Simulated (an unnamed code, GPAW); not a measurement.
# Ballistic transport through an Al chain with two N atoms in line, from relaxation to T(E), part 2 of 4

How well does an Al chain with two N atoms in line conduct once its atoms have relaxed, and how much do cheaper levels lose?

GPAW 26.7.0 and the unnamed code; unnamed-code plane waves; relaxation of the junction with the lead ends held; PAW set soft_1 (the session's first sound run).

So far. Step 2 (Relaxing the atoms): The relaxation lowered the energy of the cell by 0.986 eV.

## (3) Plane waves, PBE

Plane waves give the reference curve, free of the bias of atom-centred orbitals.

This step: unnamed-code plane waves; Landauer transmission by layers, zero bias; PAW set soft_1 (unnamed code).

The input, input.yaml:

```yaml
crystal:
  lattice:
    - [9.0, 0.0, 0.0]
    - [0.0, 9.0, 0.0]
    - [0.0, 0.0, 35.9826]
  atoms:
    - { symbol: Al, position: [0.5, 0.5, 0.0333494522] }
    - { symbol: Al, position: [0.5, 0.5, 0.1000483567] }
    - { symbol: Al, position: [0.5, 0.5, 0.1667472612] }
    - { symbol: Al, position: [0.5, 0.5, 0.2334461656] }
    - { symbol: Al, position: [0.5, 0.5, 0.3001450701] }
    - { symbol: Al, position: [0.4564241567, 0.411032215, 0.3699055257] }
    - { symbol: Al, position: [0.5210858022, 0.5390462654, 0.4351253699] }
    - { symbol: "N", position: [0.4881570386, 0.4764185113, 0.4832886416] }
    - { symbol: "N", position: [0.488149592, 0.4759960985, 0.5168378731] }
    - { symbol: Al, position: [0.5178014177, 0.5386194141, 0.5651142967] }
    - { symbol: Al, position: [0.4554661644, 0.4091830284, 0.6302853082] }
    - { symbol: Al, position: [0.5, 0.5, 0.6998549299] }
    - { symbol: Al, position: [0.5, 0.5, 0.7665538344] }
    - { symbol: Al, position: [0.5, 0.5, 0.8332527388] }
    - { symbol: Al, position: [0.5, 0.5, 0.8999516433] }
    - { symbol: Al, position: [0.5, 0.5, 0.9666505478] }
kpoints:
  mp_grid: { grid: [1, 1, 2] }
hamiltonian:
  xc: pbe
  pseudopotentials: { kind: paw, paw: { folder: soft_1 } }
scf:
  occupations: { method: fermi_dirac, width: 0.1 }
output:
  transmission:
    leads: [[0, 1]]
    e_range: [-2, 2]
    de: 0.025
    kmesh: [1, 1]
    reduced_basis: true
  write_potential: true
  write_density: true
  volumetric_format: npy
```

Started as:

```sh
$ dft run input.yaml --threads 4 --pin off --max-ram 8192MiB --backend cpu --events-out ev --progress --plain --runs-dir out
```

Numbers of over 12 decimals in the logs are rounded to 6 here.

The program printed:

```text
[...]
Crystal: 16 atoms, lattice volume = 2914.591 Å³
Basis set: ecut = 420 eV, 56925 PW (Γ)
Bands: 42, of which v1, the nominal top of the filled ones, is band 26 counted from 1 (25 counted from 0)
Symmetry: 1 space group operations
[...]
k-points: 2
[...]
SCF iter   1: F=—  HF=-8272.908022 eV  |F-HF|=—  |Δ(HF+E_count)|=         —  Δρ=2.66e-2  dr2=4.48e1  ethr=3.10e-3  ⟨swp⟩=7.0  Hψ=443  notcnv=0
[...]
SCF iter  12: F=-8266.408128 eV  HF=-8266.408128 eV  |F-HF|=1.96e-8  |Δ(HF+E_count)|=   2.08e-9  Δρ=9.70e-7  dr2=6.24e-8  ethr=1.92e-10  ⟨swp⟩=9.0  Hψ=427  notcnv=0
SCF 1 converged in 12 iterations: F = -8266.408128 eV  dr2 = 6.24e-8
[...]
transmission: 45 of 270 steps passed
transmission: 90 of 270 steps passed
[...]
transmission: 270 of 270 steps passed
WARN: The output density's exchange-correlation potential varies sharply where the density is thin. Do not read a vacuum level from v_tot or v_xc, or from such a field of the output density. On a cell that repeats whose density bears no net charge and no dipole along the vacuum's axis use v_es (v_loc + v_h of the components); under efield.dipole_correction with no amplitude use v_es + v_field, which holds any externa [...]
SCF converged after 12 iterations
Free energy (F): -8266.408128 eV
[...]
Internal energy: -8265.722804 eV  (E = F + TS)
E sigma→0 (E₀):  -8266.065466 eV
Entropy (-TS):   -0.685323 eV (-42.833 meV/atom)
Fermi energy:    -3.034309 eV
[...]
--- Band table (eV) ---
  k-point 0: bands = [... 22 lower, -3.3441, -3.2652, -3.1929, -3.1001, -2.9768, -2.9438, -2.7594, -2.6024, ... 12 higher]
  k-point 1: bands = [... 22 lower, -3.2951, -3.2707, -3.2082, -3.1033, -3.0132, -2.8723, -2.7293, -2.6769, ... 12 higher]
--- Transmission ---
  basis      : 717 plane waves across, 45 finite elements along
  points     : 1, standing for a mesh of 1 x 1
  filling    : by the input's occupations and mesh, since the crystals that have channels conduct as metals do. If one of these is a semiconductor, that mesh has misplaced its level
  energies   : 161 from -2.000000 to 2.000000 eV about the Fermi level, 0.025000 eV apart; the leads are filled to 0.000000 eV, and channels, transmission and decay are at 0.000000 eV
  crystal 0  : Al1, at the sites [0, 1], period 2.4000 Å, over 24.00 Å; its Hamiltonian steps by up to 6.9 meV
    offset         : up to 0.0000 Å between an atom of the period and one for which it stands
    filled         : 13.9 meV over the level at which it is neutral
    channels       : 2.000000e0 a spin
    conductance    : 1.9131e14 S/m² at 300 K; may be off by some 0.0 % by where its bands' edges are placed, 0.0 % from the distance to neutral
  junction   : crystal 0 to crystal 0, 0.70 to 34.28 Å
    transmission   : 1.126954e0 a spin
    error estimate : 4.212302e-4 a spin from the reduction of the transverse basis, at the most 1.198239e-3 at -0.300000 eV
    conductance    : 1.0734e14 S/m² at 300 K (1.0734e14 on every other energy)
    error estimate : 0.0 % from the energy spacing and 0.0 % from band edges of the leads and from resonances (wavevectors taken as independent; lower de), 0.1 % from the reduction of the transverse basis, 2.4 % from the steps of its leads' Hamiltonians or their offsets (lay more layers), 2.4 % from the distance to neutral
    resistance     : 4.0895e-3 Ω µm² beyond half of each lead's own
```

Run time: 46 s. Hardware: 4 threads of Intel Xeon Platinum 8488C (Sapphire Rapids), shared host; peak memory 2.3 GiB.

Reading the cycles: dr2 is the Hartree energy of the density residual (eV), the measure of convergence; HF is the Harris–Foulkes estimate of the energy, which meets the free energy F at convergence.

Numbers from this step:

- lead level: 0 eV from the Fermi level
- transmission at the Fermi level (one spin): 1.127
- open channels of the lead at the Fermi level (one spin): 2
- step of the potential along the lead: 6.9 meV
- offset of the lead: 0 Å
- filling of the lead less its bulk value, in size: 13.9 meV
- conductance: 1.122 G₀

One spin. Table of transmission, zone mean by energy, zero at the Fermi level:

```
energy (eV)  transmission, zone mean
     -2.000                    0.151
     -1.800                    0.100
     -1.600                   0.0505
     -1.400                   0.0189
     -1.200                        0
     -1.000                        0
     -0.800                        0
     -0.600                        0
     -0.400                        0
     -0.275                     1.13
     -0.200                    0.832
      0.000                     1.13
      0.200                     1.36
      0.400                     1.23
      0.600                     1.20
      0.800                     1.26
      1.000                     1.39
      1.200                     1.50
      1.300                     1.51
      1.400                     1.49
      1.600                     1.43
      1.800                     1.44
      2.000                     1.45
```

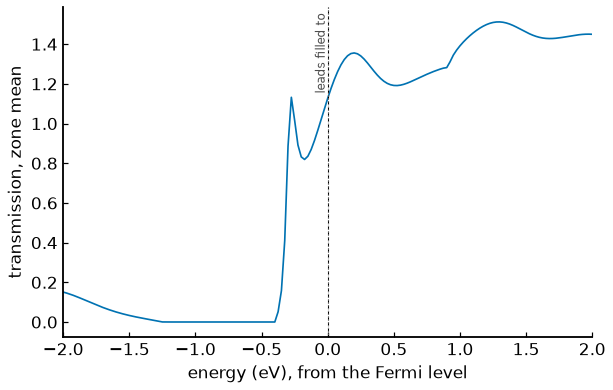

Transmission, zone mean, plotted against energy.

One spin. Table of open channels, zone mean by energy, zero at the Fermi level:

```
energy (eV)  open channels, zone mean
     -2.000                         1
     -1.500                         1
     -1.000                         0
     -0.500                         0
      0.000                         2
      0.500                         2
      1.000                         3
      1.500                         3
      2.000                         3
```

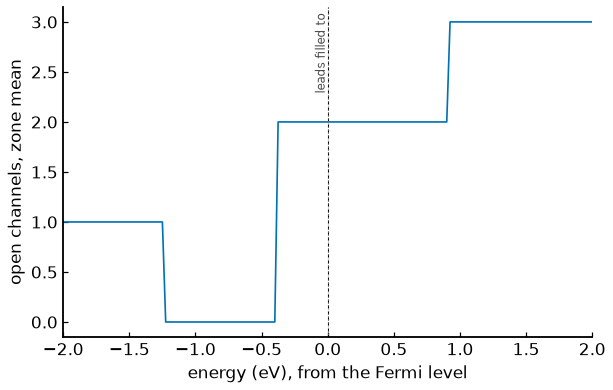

Open channels, zone mean against energy.

Crystal 0, spin -, k parallel (0, 0); distinct values, listed up to 1.5 1/Å. The Im kz of the slowest decaying states by energy, zero at the Fermi level:

```
energy (eV)  decay 1 (Å⁻¹)  decay 2 (Å⁻¹)  decay 3 (Å⁻¹)  decay 4 (Å⁻¹)
     -2.000          0.672          0.672           1.15           1.26
     -1.500          0.557          0.557           1.09           1.21
     -1.000         0.0792          0.412          0.412           1.03
     -0.500          0.116          0.171          0.172          0.965
      0.000          0.119          0.894           1.03           1.12
      0.500         0.0931          0.817          0.966           1.06
      1.000          0.732          0.896          0.994           1.08
      1.500          0.636          0.819          0.925           1.02
      2.000          0.521          0.734          0.851          0.950
```

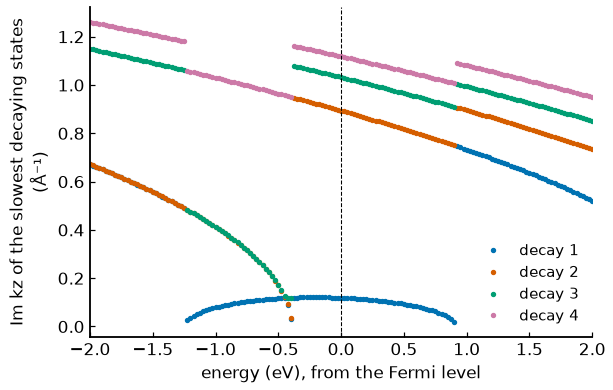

Im kz of the slowest decaying states against energy.

Crystal 0, spin -, k parallel (0, 0). Table of Re kz of states that move upwards by energy, zero at the Fermi level:

```
energy (eV)  channel 1 (Å⁻¹)  channel 2 (Å⁻¹)  channel 3 (Å⁻¹)
     -2.000             1.13                -                -
     -1.800             1.16                -                -
     -1.600             1.20                -                -
     -1.400             1.24                -                -
     -1.200                -                -                -
     -1.000                -                -                -
     -0.800                -                -                -
     -0.600                -                -                -
     -0.400                -                -                -
     -0.200            0.234            0.235                -
      0.000            0.333            0.334                -
      0.200            0.409            0.410                -
      0.400            0.473            0.474                -
      0.600            0.529            0.530                -
      0.800            0.580            0.580                -
      1.000            -1.26            0.627            0.627
      1.200            -1.22            0.670            0.670
      1.400            -1.19            0.711            0.711
      1.600            -1.16            0.750            0.750
      1.800            -1.13            0.786            0.787
      2.000            -1.11            0.821            0.822
```

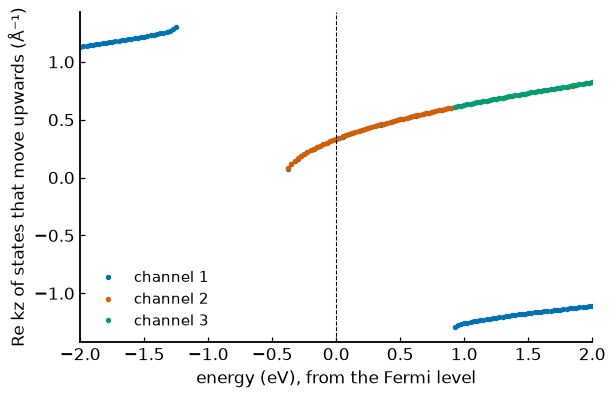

Re kz of states that move upwards against energy.

The electrostatic potential energy of an electron (with the applied field's), less the Fermi level, planar mean oscillates, so the rows of the table below give means over windows of 2.37 Å about each position, cut where the curve ends. Its first 14 maxima inside the range that stand out by 2 % of the span (Å: eV): 1.2: 3.19, 2.4: 3.82, 3.6: 3.18, 4.7: 3.82, 6.1: 3.19, 7.3: 3.82, 8.4: 3.18, 9.6: 3.74, 10.8: 3.05, 12.0: 3.68, 13.3: 3.02, 14.5: 3.62, 15.7: 3.11, 16.7: 3.66. Its first 14 minima: 0.9: 3.16, 1.5: 3.16, 3.3: 3.16, 3.8: 3.16, 5.8: 3.16, 6.2: 3.17, 8.1: 3.15, 8.7: 3.14, 10.5: 3.03, 11.1: 3.01, 13.0: 2.98, 13.6: 2.99, 15.4: 3.08, 16.0: 3.07.

Table of electrostatic potential energy of an electron (with the applied field's), less the Fermi level, planar mean by z; means over each step:

```
z (Å)  electrostatic potential energy of an electron (with the applied field's), less the Fermi level, planar mean (eV)
 1.19                                                                                                              3.41
 3.56                                                                                                              3.40
 5.93                                                                                                              3.41
 8.29                                                                                                              3.39
10.67                                                                                                              3.27
13.04                                                                                                              3.24
15.41                                                                                                              3.29
17.77                                                                                                              3.37
20.14                                                                                                              3.29
22.52                                                                                                              3.22
24.89                                                                                                              3.27
27.25                                                                                                              3.37
29.62                                                                                                              3.41
32.00                                                                                                              3.41
34.37                                                                                                              3.41
```

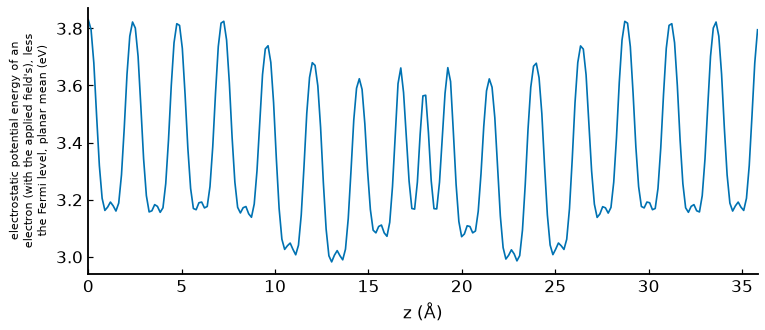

Electrostatic potential energy of an electron (with the applied field's), less the Fermi level, planar mean, plotted against z.

The valence density, planar mean oscillates, so the rows of the table below give means over windows of 2.37 Å about each position, cut where the curve ends. Its maxima inside the range that stand out by 2 % of the span (Å: e/Å³): 2.4: 0.0176, 4.7: 0.0176, 7.1: 0.0176, 9.5: 0.0175, 11.7: 0.0159, 14.8: 0.0176, 17.3: 0.0597, 18.7: 0.0597, 21.2: 0.0176, 24.3: 0.0159, 26.5: 0.0175, 28.9: 0.0176, 31.2: 0.0176, 33.6: 0.0176. Its first 14 minima: 1.2: 0.0126, 3.6: 0.0126, 5.9: 0.0127, 8.4: 0.0129, 10.8: 0.0127, 13.2: 0.0133, 15.8: 0.0130, 18.1: 0.0432, 20.1: 0.0130, 22.8: 0.0133, 25.2: 0.0127, 27.5: 0.0129, 30.1: 0.0127, 32.4: 0.0126.

Table of valence density, planar mean by z; means over each step:

```
z (Å)  valence density, planar mean (e/Å³)
 1.19                               0.0154
 3.56                               0.0154
 5.93                               0.0154
 8.29                               0.0156
10.67                               0.0151
13.04                               0.0148
15.41                               0.0159
17.77                               0.0493
20.14                               0.0190
22.52                               0.0152
24.89                               0.0147
27.25                               0.0155
29.62                               0.0154
32.00                               0.0154
34.37                               0.0154
```

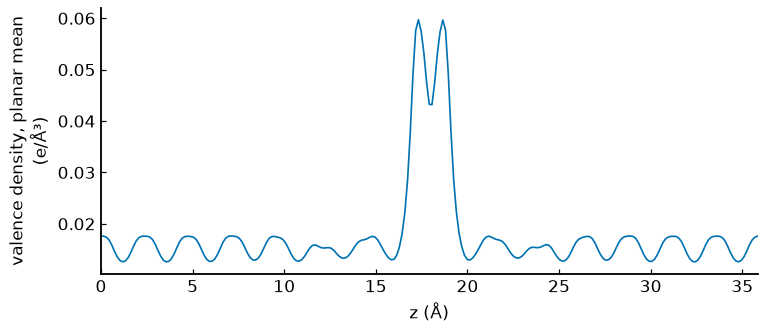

Valence density, planar mean against z.

T at the Fermi level is 1.13 of 2 open channels a spin.

(Continued in part 3 of 4.)

[Logs are printed without paths, hosts, clocks, repeated set-up lines and the standing remarks that a program may print on its own settings, such as how far it seeks lower states.]

[Hosts, paths, dates, database ids (printed as entryN), source tags and the programs' standing remarks are cut or masked in the printed files.]
